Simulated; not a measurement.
# The 1T-SnSSe bilayer (AA) between two gates

How do the bands of the 1T-SnSSe bilayer (AA) follow a displacement field between two gates?

Program: an electronic-structure code. Level of theory: plane-wave DFT, PBE-D3(BJ), built-in PAW, in the first sound run; inputs show where later runs differ. Results are calculated unless marked as measured.

## 1. The starting structure

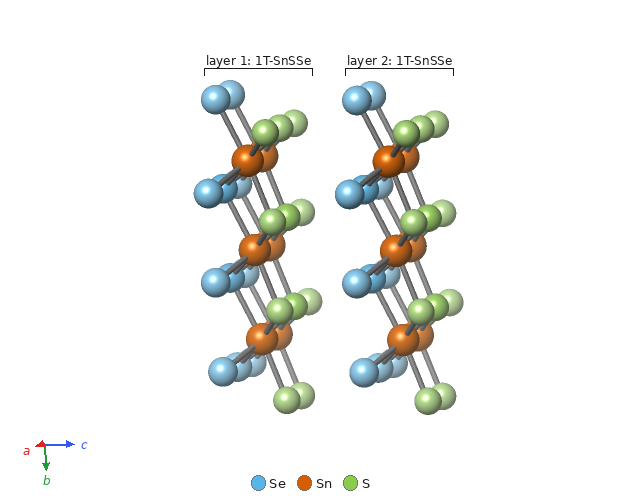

The cell as given, from the side, with the c axis across the page (selenium blue, tin orange, sulfur green). 1×2×1 cells are drawn. Some periodic images of atoms are drawn too.

The cell holds 6 atoms: 2 Se, 2 Sn and 2 S. Cell: a = 3.785 Å, b = 3.785 Å, c = 45.246 Å, α = 90.0°, β = 90.0°, γ = 120.0°. Regions: layer 1: 1T-SnSSe, 3 atoms (1 Se, 1 Sn and 1 S); layer 2: 1T-SnSSe, 3 atoms (1 Se, 1 Sn and 1 S). Vacuum lies along c.

## 2. Relaxing the slab

The starting cell is a guess, so the in-plane lattice and the atoms are relaxed first, with the slab cut off from its images along the normal.

input.yaml reads:

```yaml
crystal:
  lattice:
    - [3.785, 0.0, 0.0]
    - [-1.8925, 3.2779061533, 0.0]
    - [0.0, 0.0, 45.245742039]
  atoms:
    - { symbol: Se, position: [0.6666666667, 0.3333333333, 0.4210340939] }
    - { symbol: Sn, position: [0.0, 0.0, 0.446526964] }
    - { symbol: S, position: [0.3333333333, 0.6666666667, 0.466295171] }
    - { symbol: Se, position: [0.6666666667, 0.3333333333, 0.533704829] }
    - { symbol: Sn, position: [0.0, 0.0, 0.5591976993] }
    - { symbol: S, position: [0.3333333333, 0.6666666667, 0.5789659061] }
  periodic: [true, true, false]
kpoints:
  mp_grid: { grid: [12, 12, 1] }
hamiltonian:
  xc: pbe
  dispersion: d3bj
scf:
  occupations: { method: fermi_dirac, width: 0.05 }
  convergence: { dr2_threshold: 1.0e-09 }
relax:
  f_tol: 0.004
  max_steps: 90
  cell: {}
output:
  write_potential: true
  write_density: true
  volumetric_format: npy
```

Command:

```
dft run input.yaml --threads 4 --pin off --max-ram 8192MiB --backend cpu --events-out ev --progress --plain --runs-dir out
```

Numbers of over 12 decimals in the logs are rounded to 6 here.

The program printed:

```text
Warning: relax.cell: scf.convergence.dr2_threshold = 1e-9 eV is looser than the 2.04097967491e-10 eV advised for a relaxation that steers and ends on the stress (1e-10 eV for each atom of the cell: 6, times the square of relax.cell.stress_2d_tol = 0.05 N/m over 17.1 Å (the atoms' height at the walk's start and 5 Å past either face), 2.916e-2 GPa, over a crystal's default 0.05). What an SCF threshold leaves in a stress goes as its square root, and in the free energy as the threshold itself, and one threshold admits the most on a small cell: [figures from the program's tests cut] Set scf.convergence.dr2_threshold to 2.04097967491e-10 eV or tighter. [rest of the remark cut]
Engine: dft, x86_64-unknown-linux-gnu
Pseudopotentials: kind: paw
Pseudopotential: Se, paw, valence charge 16, recommended cutoff 420 eV (normal), Se.paw
Pseudopotential: Sn, paw, valence charge 14, recommended cutoff 420 eV (normal), Sn.paw
Pseudopotential: S, paw, valence charge 6, recommended cutoff 420 eV (normal), S.paw
Functional definition: PBE
  parameter kappa = 0.804
  parameter beta = 0.066725
  exchange = pbe_x(kappa = kappa, mu = beta*pi^2/3)
  correlation = pbe_c(beta = beta)
Crystal: 6 atoms, lattice volume = 561.358 Å³
Basis set: ecut = 420 eV, 10987 PW (Γ), exchange–correlation on 54×54×640 points (8 copies of the dense FFT grid, shifted against one another)
Bands: 44, of which v1, the nominal top of the filled ones, is band 36 counted from 1 (35 counted from 0)
Symmetry: 6 space group operations
Space group: P3m1 (ITA 156), of the structure as read, at distance tolerance 8.2e-5 Å
k-points: 19 of 144 (time reversal used)
Non-local potential: Se, projectors of the file, l = 0: 2, l = 1: 2, l = 2: 3, l = 3: 1
Non-local potential: Sn, projectors of the file, l = 0: 2, l = 1: 2, l = 2: 2, l = 3: 2
Non-local potential: S, projectors of the file, l = 0: 2, l = 1: 2, l = 2: 2
PAW form: soft (Blöchl's): semilocal exchange-correlation on the pseudo side does not see the compensation charge
PAW one-centre angular grid: Se, 590 points (default); XC on 64 Gauss nodes
PAW one-centre angular grid: Sn, 590 points (default); XC on 64 Gauss nodes
PAW one-centre angular grid: S, 110 points (default); XC on 64 Gauss nodes
Initial density: superposition of atomic densities (neutral atoms: chi_scale 0, normalization atom), corrected by the library's trained network
Initial wavefunctions: pseudopotential atomic-orbital guess
Functional: x = pbe(κ = 0.804, μ = 0.219515), c = pbe(β = 0.066725)
SCF iter   1: F=—  HF=-24789.239287 eV  |F-HF|=—  |Δ(HF+E_count)|=         —  Δρ=2.27e-3  dr2=6.59e-2  ethr=1.77e-3  ⟨swp⟩=16.9  Hψ=5927  notcnv=0  defer=17
preconditioner: auto → Resta (q_TF=auto, 1.937 Å⁻¹)  ε∞=1.5  [insulator: Δε(μ)=0.927 eV  Ē_g=16.733 eV  σ=0.050 eV  W_gap=1.00  n_scr=56 (ndim 8)  ℏωp=11.3 eV  f_vac=0.760  D(μ)=0.00/eV (n_scr^D=0)  ε∞_Penn≈1.5  vacuum switching on, ρ_ref=2.0e-2 e/Å³]
SCF iter   2: F=—  HF=-24789.224903 eV  |F-HF|=—  |Δ(HF+E_count)|=   1.44e-2  Δρ=1.03e-3  dr2=3.47e-2  ethr=9.16e-5  ⟨swp⟩=4.2  Hψ=1953  notcnv=0  defer=52
SCF iter   3: F=—  HF=-24789.221256 eV  |F-HF|=—  |Δ(HF+E_count)|=   3.65e-3  Δρ=5.31e-4  dr2=9.20e-3  ethr=4.82e-5  ⟨swp⟩=3.7  Hψ=1376  notcnv=0  defer=52
SCF iter   4: F=—  HF=-24789.220467 eV  |F-HF|=—  |Δ(HF+E_count)|=   7.89e-4  Δρ=2.79e-4  dr2=1.06e-3  ethr=1.28e-5  ⟨swp⟩=2.4  Hψ=1027  notcnv=0  defer=52
SCF iter   5: F=—  HF=-24789.220759 eV  |F-HF|=—  |Δ(HF+E_count)|=   2.92e-4  Δρ=1.32e-4  dr2=5.73e-4  ethr=1.48e-6  ⟨swp⟩=3.3  Hψ=1508  notcnv=0  defer=52
SCF iter   6: F=—  HF=-24789.220754 eV  |F-HF|=—  |Δ(HF+E_count)|=   4.70e-6  Δρ=5.77e-5  dr2=1.56e-5  ethr=7.96e-7  ⟨swp⟩=2.7  Hψ=1025  notcnv=0  defer=52
SCF iter   7: F=—  HF=-24789.220722 eV  |F-HF|=—  |Δ(HF+E_count)|=   3.27e-5  Δρ=1.98e-5  dr2=1.69e-6  ethr=2.17e-8  ⟨swp⟩=3.5  Hψ=1923  notcnv=0  defer=52
SCF iter   8: F=—  HF=-24789.220777 eV  |F-HF|=—  |Δ(HF+E_count)|=   5.54e-5  Δρ=6.14e-6  dr2=1.72e-7  ethr=2.35e-9  ⟨swp⟩=3.4  Hψ=1778  notcnv=0  defer=52
SCF iter   9: F=—  HF=-24789.220777 eV  |F-HF|=—  |Δ(HF+E_count)|=   1.44e-7  Δρ=1.76e-6  dr2=1.36e-8  ethr=2.39e-10  ⟨swp⟩=3.3  Hψ=1547  notcnv=0  defer=52
SCF iter  10: F=—  HF=-24789.220777 eV  |F-HF|=—  |Δ(HF+E_count)|=   2.84e-8  Δρ=5.17e-7  dr2=1.72e-9  ethr=1.90e-11  ⟨swp⟩=3.5  Hψ=1817  notcnv=0  defer=52
SCF iter  11: F=-24789.220777 eV  HF=-24789.220777 eV  |F-HF|=6.55e-10  |Δ(HF+E_count)|=   5.98e-9  Δρ=1.61e-7  dr2=1.82e-10  ethr=1.39e-12  ⟨swp⟩=12.3  Hψ=6433  notcnv=0
SCF 1 converged in 11 iterations: F = -24789.220777 eV  dr2 = 1.82e-10
  greatest PAW one-centre occupation: 1.000 electrons in one spin orbital (limit 2), on the Se atom at site 3 (counted from 0), in its partial waves of l = 2
relax step   1: F+E_penalty+E_count = -24789.22077714 eV  Δ(F+E_penalty+E_count) = +0.000e0 eV  max|allowed force component| = 5.153e0 eV/Å  Δτ_max = 0.0000 Å  P = +36.476 N/m  Ω = 561.358 Å³  fix = [c, alpha, beta]  reactions: c +0.000 N/m  (11 SCF iters, accepted)
Crystal: 6 atoms, lattice volume = 577.064 Å³
Basis set: ecut = 420 eV, 11215 PW (Γ), exchange–correlation on 54×54×640 points (8 copies of the dense FFT grid, shifted against one another)
Initial density: handed on by an earlier stage of this run
Initial wavefunctions: those handed on with the density
iter 1 solved again at ethr=3.25e-4 eV; its pass at ethr=3.10e-3 eV (dr2=2.34e-1 eV) is discarded
SCF iter   1: F=—  HF=-24792.744328 eV  |F-HF|=—  |Δ(HF+E_count)|=         —  Δρ=5.43e-3  dr2=2.31e-1  ethr=3.25e-4  ⟨swp⟩=4.3  Hψ=5658  notcnv=0
preconditioner: auto → Resta (q_TF=auto, 1.929 Å⁻¹)  ε∞=1.5  [insulator: Δε(μ)=0.818 eV  Ē_g=16.227 eV  σ=0.050 eV  W_gap=1.00  n_scr=56 (ndim 8)  ℏωp=11.1 eV  f_vac=0.754  D(μ)=0.00/eV (n_scr^D=0)  ε∞_Penn≈1.5  vacuum switching on, ρ_ref=1.9e-2 e/Å³]
SCF iter   2: F=—  HF=-24792.695034 eV  |F-HF|=—  |Δ(HF+E_count)|=   4.93e-2  Δρ=2.64e-3  dr2=6.40e-2  ethr=3.21e-4  ⟨swp⟩=5.4  Hψ=1724  notcnv=0
SCF iter   3: F=—  HF=-24792.701362 eV  |F-HF|=—  |Δ(HF+E_count)|=   6.33e-3  Δρ=1.68e-3  dr2=1.32e-1  ethr=8.89e-5  ⟨swp⟩=5.3  Hψ=1932  notcnv=0  defer=17
SCF iter   4: F=—  HF=-24792.687132 eV  |F-HF|=—  |Δ(HF+E_count)|=   1.42e-2  Δρ=1.02e-3  dr2=6.60e-3  ethr=8.89e-5  ⟨swp⟩=4.0  Hψ=1387  notcnv=0  defer=44
SCF iter   5: F=—  HF=-24792.687755 eV  |F-HF|=—  |Δ(HF+E_count)|=   6.23e-4  Δρ=4.08e-4  dr2=4.44e-3  ethr=9.17e-6  ⟨swp⟩=3.7  Hψ=1670  notcnv=0  defer=45
SCF iter   6: F=—  HF=-24792.687304 eV  |F-HF|=—  |Δ(HF+E_count)|=   4.51e-4  Δρ=1.79e-4  dr2=1.76e-4  ethr=6.17e-6  ⟨swp⟩=2.3  Hψ=1096  notcnv=0  defer=43
[...]
[... from here on, the SCF cycles and remarks between the steps are left out ...]
relax step   4: F+E_penalty+E_count = -24794.36299682 eV  Δ(F+E_penalty+E_count) = -3.053e-1 eV  max|allowed force component| = 1.990e-1 eV/Å  Δτ_max = 0.1943 Å  P = +0.155 N/m  Ω = 565.972 Å³  energy of the carried Pulay correction = -5.347e-4 eV  fix = [c, alpha, beta]  reactions: c +0.000 N/m  (13 SCF iters, accepted)
relax step   5: F+E_penalty+E_count = -24794.44566585 eV  Δ(F+E_penalty+E_count) = -8.267e-2 eV  max|allowed force component| = 1.159e-1 eV/Å  Δτ_max = 0.1944 Å  P = -0.997 N/m  Ω = 562.348 Å³  energy of the carried Pulay correction = -1.151e-4 eV  fix = [c, alpha, beta]  reactions: c -0.000 N/m  (13 SCF iters, accepted)
relax step   6: F+E_penalty+E_count = -24794.46821792 eV  Δ(F+E_penalty+E_count) = -2.255e-2 eV  max|allowed force component| = 1.269e-1 eV/Å  Δτ_max = 0.1252 Å  P = -0.390 N/m  Ω = 553.617 Å³  energy of the carried Pulay correction = +9.072e-4 eV  fix = [c, alpha, beta]  reactions: c -0.000 N/m  (13 SCF iters, accepted)
relax step   7: F+E_penalty+E_count = -24794.47130724 eV  Δ(F+E_penalty+E_count) = -3.089e-3 eV  max|allowed force component| = 5.166e-2 eV/Å  Δτ_max = 0.0419 Å  P = -0.087 N/m  Ω = 551.822 Å³  energy of the carried Pulay correction = +1.119e-3 eV  fix = [c, alpha, beta]  reactions: c -0.000 N/m  (10 SCF iters, accepted)
relax step   8: F+E_penalty+E_count = -24794.47159406 eV  Δ(F+E_penalty+E_count) = -2.868e-4 eV  max|allowed force component| = 2.702e-3 eV/Å  Δτ_max = 0.0080 Å  P = -0.018 N/m  Ω = 551.473 Å³  energy of the carried Pulay correction = +1.161e-3 eV  fix = [c, alpha, beta]  reactions: c -0.000 N/m  (9 SCF iters, accepted)
relax step   9: F+E_penalty+E_count = -24794.47100326 eV  Δ(F+E_penalty+E_count) = +5.908e-4 eV  max|allowed force component| = 2.587e-3 eV/Å  Δτ_max = 0.0000 Å  P = -0.060 N/m  Ω = 551.473 Å³  fix = [c, alpha, beta]  reactions: c -0.000 N/m  stress off target by 5.97e-2 N/m on what of the cell is left free  SCF on the basis re-selected at this cell (its energy is not comparable with the rows above)  (7 SCF iters)
relax step  10: F+E_penalty+E_count = -24794.47105972 eV  Δ(F+E_penalty+E_count) = -5.646e-5 eV  max|allowed force component| = 2.048e-3 eV/Å  Δτ_max = 0.0035 Å  P = +0.014 N/m  Ω = 550.926 Å³  energy of the carried Pulay correction = +3.436e-5 eV  fix = [c, alpha, beta]  reactions: c +0.000 N/m  (8 SCF iters, accepted)
iter 1 solved again at ethr=4.90e-7 eV; its pass at ethr=3.10e-3 eV (dr2=3.53e-4 eV) is discarded
SCF iter   1: F=—  HF=-24794.470955 eV  |F-HF|=—  |Δ(HF+E_count)|=         —  Δρ=1.24e-6  dr2=8.26e-9  ethr=4.90e-7  ⟨swp⟩=5.4  Hψ=8462  notcnv=0
eigensolver tolerance schedule: the retry pair's looser diagonalisation over-reported the residual by 42691.50 of it (diagonalisation noise at an unbounded share of the residual, at the tolerance the schedule requests for it); recorded, not acted on — ethr = c·dr2/N_el stays at c = 1.0e-1
preconditioner: auto → Resta (q_TF=auto, 1.944 Å⁻¹)  ε∞=1.5  [insulator: Δε(μ)=0.806 eV  Ē_g=15.722 eV  σ=0.050 eV  W_gap=1.00  n_scr=44 (ndim 8)  ℏωp=11.4 eV  f_vac=0.723  D(μ)=0.00/eV (n_scr^D=0)  ε∞_Penn≈1.5  vacuum switching on, ρ_ref=1.8e-2 e/Å³]
SCF iter   2: F=—  HF=-24794.471026 eV  |F-HF|=—  |Δ(HF+E_count)|=   7.13e-5  Δρ=9.38e-7  dr2=9.08e-9  ethr=1.15e-11  ⟨swp⟩=6.7  Hψ=3567  notcnv=0
SCF iter   3: F=—  HF=-24794.471026 eV  |F-HF|=—  |Δ(HF+E_count)|=   2.39e-9  Δρ=5.59e-7  dr2=2.12e-9  ethr=1.15e-11  ⟨swp⟩=2.5  Hψ=1176  notcnv=0
SCF iter   4: F=—  HF=-24794.471026 eV  |F-HF|=—  |Δ(HF+E_count)|=  7.64e-11  Δρ=4.47e-7  dr2=2.00e-9  ethr=2.94e-12  ⟨swp⟩=2.6  Hψ=1237  notcnv=0
SCF iter   5: F=-24794.471026 eV  HF=-24794.471026 eV  |F-HF|=3.71e-10  |Δ(HF+E_count)|=  1.60e-10  Δρ=2.12e-7  dr2=3.66e-10  ethr=1.39e-12  ⟨swp⟩=13.3  Hψ=6709  notcnv=0
SCF 11 converged in 5 iterations: F = -24794.471026 eV  dr2 = 3.66e-10
relax step  11: F+E_penalty+E_count = -24794.47102603 eV  Δ(F+E_penalty+E_count) = +3.370e-5 eV  max|allowed force component| = 2.029e-3 eV/Å  Δτ_max = 0.0000 Å  P = +0.014 N/m  Ω = 550.926 Å³  fix = [c, alpha, beta]  reactions: c +0.000 N/m  stress off target by 1.37e-2 N/m on what of the cell is left free  SCF on the basis re-selected at this cell (its energy is not comparable with the rows above)  (5 SCF iters)
basis re-selected at this cell: Δ(F+E_penalty+E_count) = +3.370e-5 eV, ΔP = +0.000 N/m vs the last step (what re-selecting the basis moved, of the pressure what is left beyond the Pulay correction that the steps carried, after the strain that the cell walked since its last selection, with what the two solves' SCF thresholds leave and, on support functions, any second-order correction that the steps lacked; it is no m [...]
SCF converged after 5 iterations
Free energy (F): -24794.471026 eV
Harris-Foulkes:  -24794.471026 eV  (|F-HF|=3.71e-10)
Internal energy: -24794.471000 eV  (E = F + TS)
E sigma→0 (E₀):  -24794.471013 eV
Entropy (-TS):   -0.000026 eV (-0.004 meV/atom)
Fermi energy:    -5.679683 eV
--- Per-component energies (eV) ---
  E_band       = -1960.990878
  E_kinetic    = 824.248681
  E_local      = -301448.998846  (includes V_loc(G=0)·N_el)
  E_nonlocal   = -1195.664907
  E_hartree    = 150359.039646
  E_xc         = -1164.029597
  E_vxc        = -559.351440  (∫ρ·V_xc dr)
  E_paw        = -13306.635222  (= ΣΔE_a)
  E_vpaw       = -299.299012  (= ΣTr[D̂ρ^β])
  E_aug_tail   = -0.001197  (compensation charges beyond the density's cutoff)
  E_ewald      = 141139.325110
  E_disp       = -1.754668  (pairwise vdW)
  E_smearing   = -0.000026  (= −TS)
  E_closure    = -0.000000  (closes the sum)
  Σ components = -24794.471026   (vs F -24794.471026, Δ=0.00e0)
--- Forces (eV/Å), atoms counted from 1 ---
  atom   1  Se     0.00000000     0.00000000     0.00128946
  atom   2  Sn    -0.00000000     0.00000000    -0.00059871
  atom   3  S      0.00000000    -0.00000000    -0.00175423
  atom   4  Se     0.00000000     0.00000000     0.00202829
  atom   5  Sn    -0.00000000     0.00000000    -0.00007827
  atom   6  S      0.00000000    -0.00000000    -0.00088845
  max |Σ_I F_I| component: 1.91e-6 eV/Å
--- 2D stress c σ (N/m, compression-positive) ---
        0.013703       0.000000       0.000000
        0.000000       0.013703       0.000000
        0.000000       0.000000       0.000000
  P = ½ c Tr σ = 0.0137 N/m
--- Band table (eV; the first three rows and the last of 19) ---
  k-point 0: bands = [... 32 lower, -6.2699, -6.2699, -6.1100, -6.1100, -4.6849, -3.8950, -2.9636, -2.7035, ... 4 higher]
  k-point 1: bands = [... 32 lower, -6.6877, -6.4482, -6.2915, -6.1137, -4.2637, -3.7582, -2.5365, -2.3101, ... 4 higher]
  k-point 2: bands = [... 32 lower, -7.3171, -6.5587, -6.3779, -6.1608, -3.9983, -3.6891, -2.2065, -1.8396, ... 4 higher]
  k-point 18: bands = [... 32 lower, -7.5820, -7.4187, -6.8576, -6.7313, -4.5385, -3.8736, -1.1364, -1.0320, ... 4 higher]
  the weakly bound empty levels are not read free of the cell's end (no_gap_told)
--- Relaxed structure (9 steps of the walk, 9 accepted, 2 SCFs on fresh bases) ---
  F+E_penalty+E_count = -24794.47102603 eV   max|allowed force component| = 2.029e-3 eV/Å   (the final SCF, on the basis selected at the relaxed cell)
  cell:  # Å, volume = 550.9259 Å³
    - [3.749665, 2.6153360966630795e-18, 0]
    - [-1.874832, 3.247305, 0]
    - [0, 0, 45.245742039]
  atoms:
    - { symbol: Se, position: [0.666667, 0.333333, 0.401050] }
    - { symbol: Sn, position: [-2.1491092943589974e-17, 0, 0.436811] }
    - { symbol: S, position: [0.333333, 0.666667, 0.469114] }
    - { symbol: Se, position: [0.666667, 0.333333, 0.531665] }
    - { symbol: Sn, position: [1.8127344558904932e-17, 0, 0.567393] }
    - { symbol: S, position: [0.333333, 0.666667, 0.599692] }
```

It took 5.4 min on 4 threads of Intel Xeon at 2.50GHz (Skylake/Cascade Lake), shared host; peak memory 1.1 GiB.

The steps of the relaxation:

| step | energy less that of the first step (eV) | largest force component (eV/Å) | volume (Å³) |
| --- | --- | --- | --- |
| 1 | 0.0000 | 5.1528 | 561.36 |
| 2 | -3.4664 | 3.1580 | 577.06 |
| 3 | -4.8369 | 1.3349 | 574.88 |
| 4 | -5.1422 | 0.1990 | 565.97 |
| 5 | -5.2249 | 0.1159 | 562.35 |
| 6 | -5.2474 | 0.1269 | 553.62 |
| 7 | -5.2505 | 0.0517 | 551.82 |
| 8 | -5.2508 | 0.0027 | 551.47 |
| 9* | -5.2502 | 0.0026 | 551.47 |
| 10 | -5.2503 | 0.0020 | 550.93 |
| 11* | -5.2502 | 0.0020 | 550.93 |

Relaxation steps marked * repeat the geometry before them on a plane-wave basis chosen anew for their cell, so energy and pressure can jump there.

The run keeps the 6 symmetry operations that it works with, so distortions that break them were not tested.

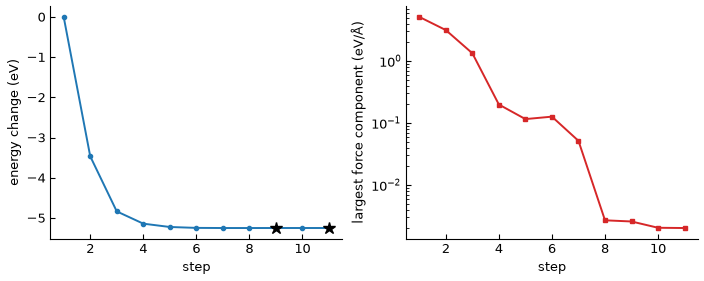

Energy and largest force along the relaxation. Stars mark steps on a basis chosen anew.

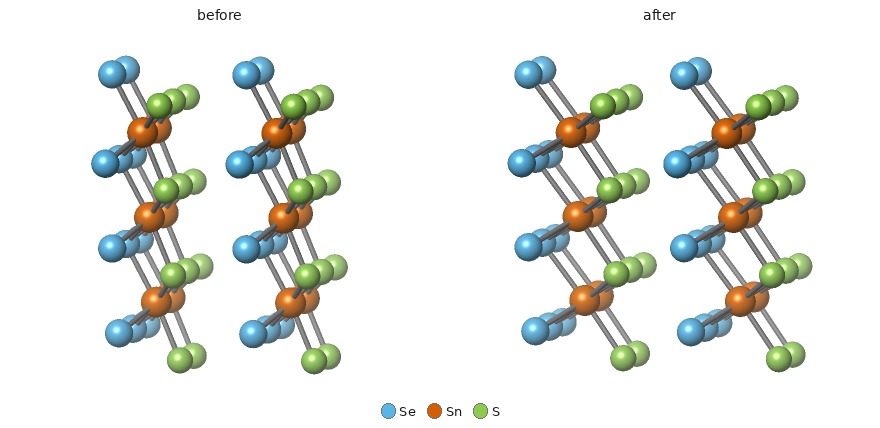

The structure before and after the relaxation, drawn at the same scale.

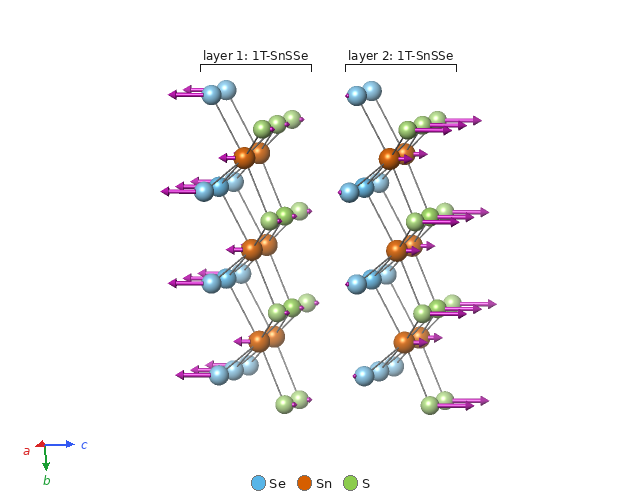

Displacements in the relaxation, exaggerated, measured against the changing cell; the longest in the cell stands for 0.94 Å. 1×2×1 cells are drawn. Some periodic images of atoms are drawn too.

| cell as run | before | after | change |
| --- | --- | --- | --- |
| a (Å) | 3.785 | 3.750 | -0.9 % |
| b (Å) | 3.785 | 3.750 | -0.9 % |

The atoms that moved most (Å, along periodic axes as changes of fractional coordinates times the final cell, across vacuum about the mean position):

| atom | dx | dy | dz | length |
| --- | --- | --- | --- | --- |
| S6 | 0.000 | 0.000 | 0.938 | 0.938 |
| Se1 | 0.000 | 0.000 | -0.904 | 0.904 |
| Sn2 | 0.000 | 0.000 | -0.440 | 0.440 |
| Sn5 | 0.000 | 0.000 | 0.371 | 0.371 |
| S3 | 0.000 | 0.000 | 0.128 | 0.128 |
| Se4 | 0.000 | 0.000 | -0.092 | 0.092 |

The relaxed structure:

```xyz
6
Lattice="3.7497 0.0000 0.0000 -1.8748 3.2473 0.0000 0.0000 0.0000 45.2457" Properties=species:S:1:pos:R:3
Se    1.8748    1.0824   18.1458
Sn    0.0000    0.0000   19.7638
S     0.0000    2.1649   21.2254
Se    1.8748    1.0824   24.0556
Sn    0.0000    0.0000   25.6721
S     0.0000    2.1649   27.1335
```

The lattice constant a goes from 3.785 to 3.750 Å.

[end of part 1 of 3]

[Logs are printed without paths, hosts, clocks, repeated set-up lines and the standing remarks that a program may print on its own settings, such as how far it seeks lower states.]

[Hosts, paths, dates, database ids (printed as entryN), source tags and the programs' standing remarks are cut or masked in the printed files.]

[Maps of the electrostatic potential energy from the program leave out the sawtooth potential of an applied field or a dipole correction, so their vacuum need not be flat; planar profiles and work functions include it.]
